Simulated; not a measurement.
## Single-point calculation of CO$_{2}$ (charge −1)

The run: single-point calculation of CO$_{2}$, charge −1, multiplicity 2. Method and program: r2SCAN/def2-TZVPP, UKS.

The geometry was optimised with PBE0/def2-SVP.

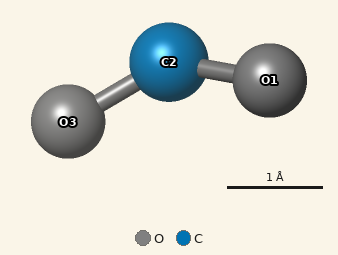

The structure as given in the input (ball-and-stick view, seen at a tilt; atoms are numbered from 1 in the order of the input).

Input file
```yaml
crystal:
  periodic: [false, false, false]
  atoms:
    - symbol: O
      position_ang: [0.234318, -1.128291, 0.015760]
    - symbol: C
      position_ang: [0.264895, 0.101707, 0.142676]
    - symbol: O
      position_ang: [-0.499223, 1.026584, -0.158426]
basis:
  gaussian: {orbitals: def2-TZVPP}
total_charge: -1
magnetization: {spin_polarized: true, initial_magnetization: 1}
hamiltonian: {xc: {name: r2SCAN}}
```

Launch command:
```bash
dft run input.yaml --threads 1 --pin off --max-ram 3480MiB --events-out events.jsonl --progress --plain --runs-dir runs
```

The program's output
```
Functional definition: r2SCAN
  name "r2SCAN"
  parameter k0 = 0.174
  parameter k1 = 0.065
  parameter a1 = 4.9479
  exchange = r2scan_x(k0 = k0, k1 = k1, a1 = a1)
  correlation = r2scan_c
482 factors; their error is unknown
mean field evaluation 1: about -5130.4601 eV, gradient 8.7e0 eV
mean field evaluation 2: about -5130.1287 eV, gradient 1.4e1 eV
mean field evaluation 4: about -5130.7340 eV, gradient 5.7e-1 eV
mean field evaluation 8: about -5130.7342 eV, gradient 2.3e-2 eV
mean field evaluation 16: about -5130.7342 eV, gradient 4.8e-5 eV
mean field -5130.73420842 eV, -188.5510044229 hartree, gradient 4.8e-5 eV, S^2 0.754298; 0 other end points of the search recorded, 0 dependent functions left out
reference -5130.73421541 eV, -188.5510046797 hartree; 12, 11 occupied and 81, 82 virtual orbitals, 482 factors
Total energy: -5130.73421541 eV, -188.5510046797 hartree
```

Results in brief

| quantity | value |
| --- | --- |
| outcome | converged |
| total energy | −188.551005 hartree |
| basis functions | 93 |
| ⟨S²⟩ | 0.754 |
| SCF solution under orbital rotations | stable |
| hardware | 1 thread of Arm Neoverse V1, 24 GiB of memory available, shared host |
| wall time | 3.6 s |
| peak memory | 0.14 GiB |
